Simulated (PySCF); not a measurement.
## NMR shielding calculation of C$_{2}$H$_{5}$BrFGeN

The run: NMR shielding calculation of C$_{2}$H$_{5}$BrFGeN. Method and program: GIAO PBE0/pcSseg-1 NMR shielding, non-relativistic, gas phase (PySCF 2.14.0).

The geometry comes from this level: GFN2-xTB, proton held. Figures and captions count atoms from 1; the log counts them from 0 in places.

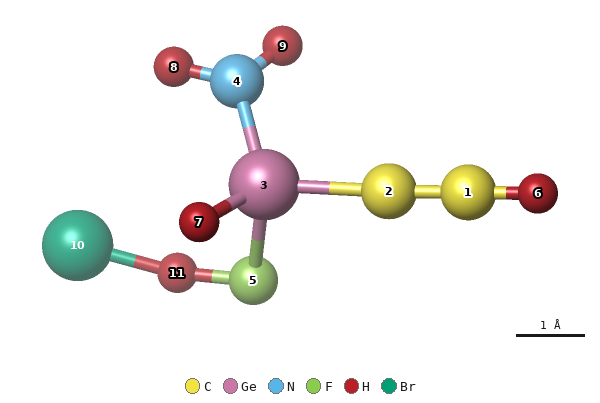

Figure 1. The structure (ball-and-stick view, seen at a tilt; atoms are numbered from 1 in the order of the input). Sticks mark near contacts.

Summary:

```json
{"quantity": "outcome", "value": "converged"}
{"quantity": "total energy", "value": "−4883.612239 hartree"}
{"quantity": "HOMO", "value": "−7.18 eV"}
{"quantity": "LUMO", "value": "−1.43 eV"}
{"quantity": "dipole moment", "value": "6.22 D"}
{"quantity": "isotropic shielding, C", "value": "80.8 to 105.4 ppm"}
{"quantity": "isotropic shielding, Ge", "value": "1327.4 ppm"}
{"quantity": "isotropic shielding, N", "value": "206.9 ppm"}
{"quantity": "isotropic shielding, F", "value": "231.4 ppm"}
{"quantity": "isotropic shielding, H", "value": "15.4 to 29.5 ppm"}
{"quantity": "hardware", "value": "1 CPU thread, shared host"}
{"quantity": "wall time", "value": "34 s"}
{"quantity": "peak memory", "value": "0.87 GiB"}
```

Notes:

Spin–orbit coupling is left out, which matters for the heavy atoms.

The input:
```
{"job": {"kind": "nmr", "xc": "PBE0", "basis": "pcSseg-1", "pop": false, "iso": false}, "charge": 0, "multiplicity": 1, "parts": [{"atoms": "0-8", "charge": 0, "multiplicity": 1}, {"atoms": "9-10", "charge": 0, "multiplicity": 1}]}
C      0.673490    -2.385960    -0.750070
C      0.195270    -1.374970    -0.309290
Ge    -0.497110     0.252600     0.363420
N      0.322490     1.622910    -0.381990
F     -2.337640     0.146030    -0.356530
H      1.089890    -3.271390    -1.139020
H     -0.864170     0.377820     1.800210
H      0.056860     2.574510    -0.174930
H      0.762520     1.547290    -1.285700
Br    -2.934110     2.581140     0.625770
H     -2.734570     1.178020     0.007020
```

The first line tells a small driver script what to run in PySCF; the rest is the geometry in Å.

Command:
```bash
OMP_NUM_THREADS=1 python <driver script> task.json out
```

Log:
```
coarse grid: 47888 points
cycle   1  E = -4883.4682284090  dE = -1.354e+00  |g| = 1.281e+00  |ddm| = 3.339e+00
cycle   2  E = -4883.3706931686  dE =  9.754e-02  |g| = 1.385e+00  |ddm| = 1.585e+00
cycle   3  E = -4883.6007763508  dE = -2.301e-01  |g| = 2.656e-01  |ddm| = 1.007e+00
cycle   4  E = -4883.6100746400  dE = -9.298e-03  |g| = 1.074e-01  |ddm| = 2.107e-01
cycle   5  E = -4883.6120033128  dE = -1.929e-03  |g| = 3.204e-02  |ddm| = 8.224e-02
cycle   6  E = -4883.6122008528  dE = -1.975e-04  |g| = 1.450e-02  |ddm| = 2.806e-02
cycle   7  E = -4883.6122476547  dE = -4.680e-05  |g| = 1.778e-03  |ddm| = 9.476e-03
cycle   8  E = -4883.6122479956  dE = -3.409e-07  |g| = 1.035e-03  |ddm| = 1.681e-03
final grid: 97984 points
cycle   9  E = -4883.6122379796  dE =  3.231e-07  |g| = 1.684e-03  |ddm| = 1.886e-03
cycle  10  E = -4883.6122368985  dE =  1.081e-06  |g| = 2.875e-03  |ddm| = 2.888e-03
cycle  11  E = -4883.6122385457  dE = -1.647e-06  |g| = 1.954e-04  |ddm| = 1.830e-03
cycle  12  E = -4883.6122385545  dE = -8.740e-09  |g| = 3.366e-05  |ddm| = 1.370e-04
cycle  13  E = -4883.6122385547  dE = -2.492e-10  |g| = 8.669e-06  |ddm| = 2.644e-05
```

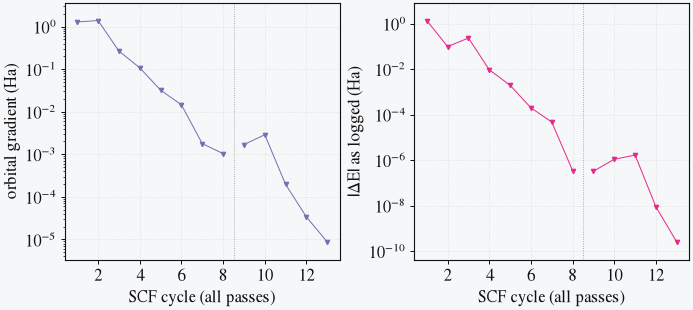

Figure 2. Convergence of the self-consistent field: orbital gradient and size of the energy change against the SCF cycle. The dotted line marks the change from a coarse to the final integration grid. The first 8 cycles use a coarse grid, the final grid takes over at cycle 9, and the field converges after 13 cycles in all.

```
converged SCF energy = -4883.6122385547

GIAO shielding tensors (ppm)
atom      isotropic    diamagn.    paramagn.     s11        s22        s33       span
  0 C       80.812     258.885    -178.074     -6.623     -3.771    252.829    259.452
  1 C      105.409     267.558    -162.148      9.610     14.094    292.524    282.914
  2 Ge    1327.395    2753.519   -1426.124   1191.625   1348.804   1441.756    250.131
  3 N      206.894     321.278    -114.384    161.567    216.612    242.502     80.935
  4 F      231.411     473.467    -242.056    119.122    240.112    335.001    215.879
  5 H       29.536      32.551      -3.015     24.220     24.282     40.106     15.886
  6 H       25.116      25.948      -0.832     17.137     22.561     35.650     18.513
  7 H       28.498      29.475      -0.976     19.648     27.198     38.650     19.002
  8 H       28.986      31.325      -2.338     22.095     24.998     39.866     17.771
  9 Br    2733.440    3126.689    -393.249   2517.622   2653.847   3028.852    511.230
 10 H       15.385      19.802      -4.418     -7.798     -1.313     55.265     63.063
```

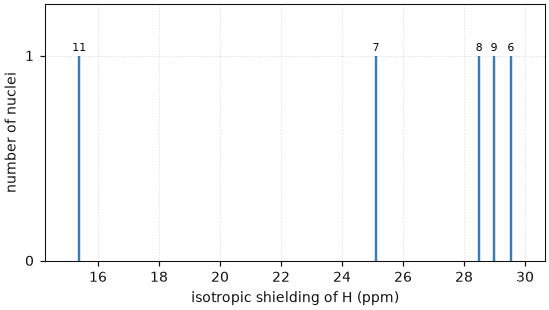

Figure 3. Isotropic shieldings of the hydrogen nuclei in this fixed geometry, labelled by atom number; shielding grows to the right, so chemical shift grows to the left. The least shielded is H11 (15.4 ppm), the most shielded H6 (29.5 ppm).

Hardware: one thread of Arm Neoverse N1. The machine was shared with other jobs.
